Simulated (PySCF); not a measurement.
# C5H7O2S (doublet): what the fields show

```tsv
atom	x (Å)	y (Å)	z (Å)
C	-3.0404	0.0331	-0.3392
C	-1.8371	0.2824	0.2617
C	-0.6555	0.5169	-0.3997
S	0.8294	0.7940	0.5229
O	0.4905	1.0005	1.9061
O	1.6253	1.7843	-0.1524
C	1.6593	-0.7984	0.3745
C	2.7315	-0.9017	-0.3773
H	-3.1286	-0.0057	-1.4114
H	-3.9329	-0.1204	0.2393
H	-1.7770	0.3224	1.3422
H	-0.5499	0.5342	-1.4688
H	1.2029	-1.5873	0.9453
H	3.0994	-0.0249	-0.8859
H	3.2787	-1.8216	-0.5074
```

Geometry: GFN2-xTB.

The calculation used UKS B3LYP, pcH-1 on C H O S, non-relativistic, mean-field spin-orbit, GIAO (PySCF).

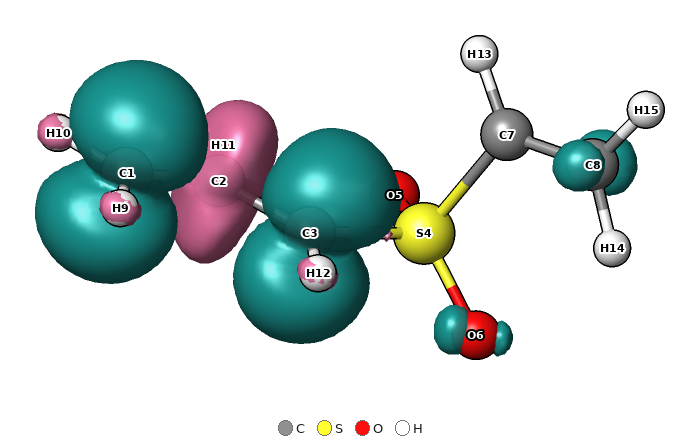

Figure 1. Isosurfaces of the spin density at +0.02 (teal) and −0.02 e/Å³ (pink), seen from one side.

Q: Describe the spin distribution.

A: The unpaired spin (1 electron) lies mostly on C1 (about 0.4) and C3 (about 0.4), in electrons by Hirshfeld's partition.

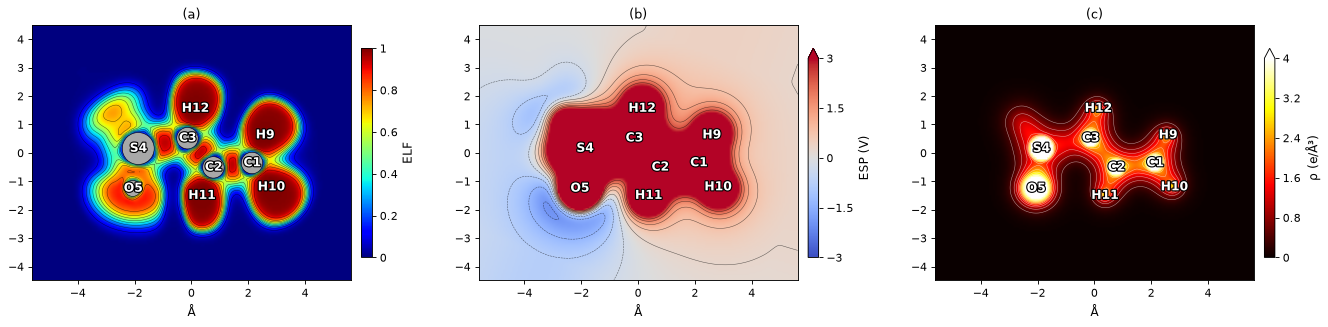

Figure 2. (a) ELF; (b) electrostatic potential; (c) total electron density on the plane of atoms C3, C2 and H11. Grey discs cover the atomic cores in the ELF map.

Q: Describe what can be read from this map.

A:
- Atoms in the plane: C, S, O and H.
- S–O (1.44 Å): the density is about 2.3 e/Å³ at the midpoint; the ELF peaks at about 0.80 between the atoms: a short, strongly polar bond.
- C–S (1.77 Å): the density is about 1.5 e/Å³ at the midpoint; the ELF peaks at about 0.95 between the atoms, as expected for a shared electron pair.
- C–H (1.07 Å): ρ at the midpoint is about 2.1 e/Å³; the ELF climbs to about 1 towards the hydrogen, as it does in any bond to H: a covalent bond by its length.
- C–C (1.37 Å): the density is about 2.2 e/Å³ at the midpoint; the ELF peaks at about 0.95 between the atoms, as expected for a covalent bond.
- The ELF also peaks beside O5, away from the bonds: non-bonding electrons, paired or unpaired.
- In this plane, outside the dense part of the molecule, the potential is most negative (−2.0 V) near O5.

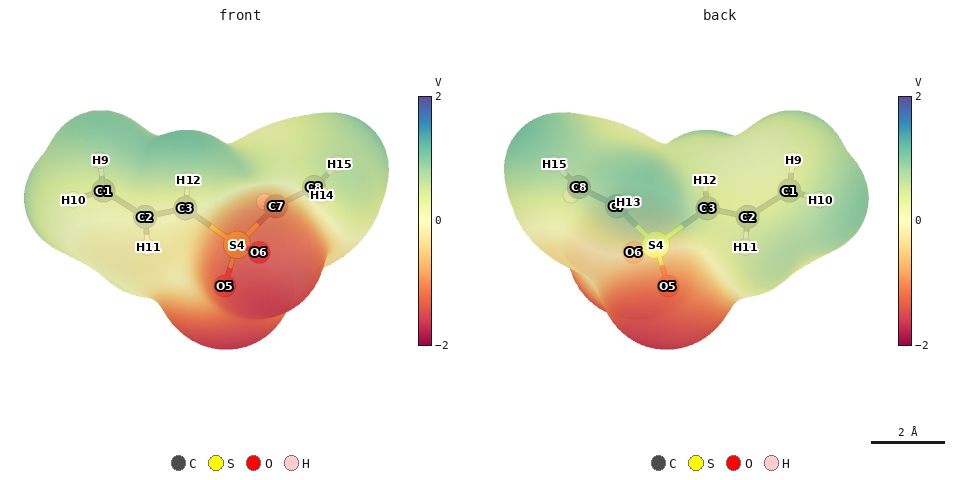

Figure 3. The molecular electrostatic potential painted on the density surface at 0.001 e/bohr³, seen from the front and from behind; red is negative and blue positive.

Q: Which sites attract a positive test charge, and which a negative one?

A: A positive charge is drawn to the negative regions and a negative charge to the positive ones. The most negative region (about −1.7 V) lies over O5 and O6, the most positive (about +1.1 V) over H12, H13 and H15.

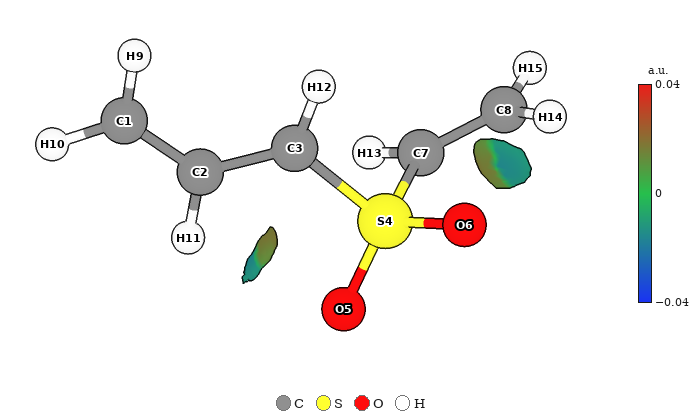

Figure 4. Non-covalent interaction (NCI) plot: the surface where the reduced density gradient is 0.5, for densities under 0.05 a.u., coloured by sign(λ₂)ρ; seen at a tilt.

Q: What holds or crowds the atoms apart from the covalent bonds?

A:
- Between H11 and C2 on one side and O5 and S4 on the other: a weak contact, attractive (blue-green) on one side and crowded (olive to red) on the other
- Between H14 and C8 on one side and O6 and S4 on the other: a weak contact, attractive (blue-green) on one side and crowded (olive to red) on the other

The PySCF run behind this (15 atoms in its input) needed 93 s of wall time on one thread of Arm Neoverse V1, with a peak memory of 0.96 GiB. The host was shared with other jobs, which can slow a run.
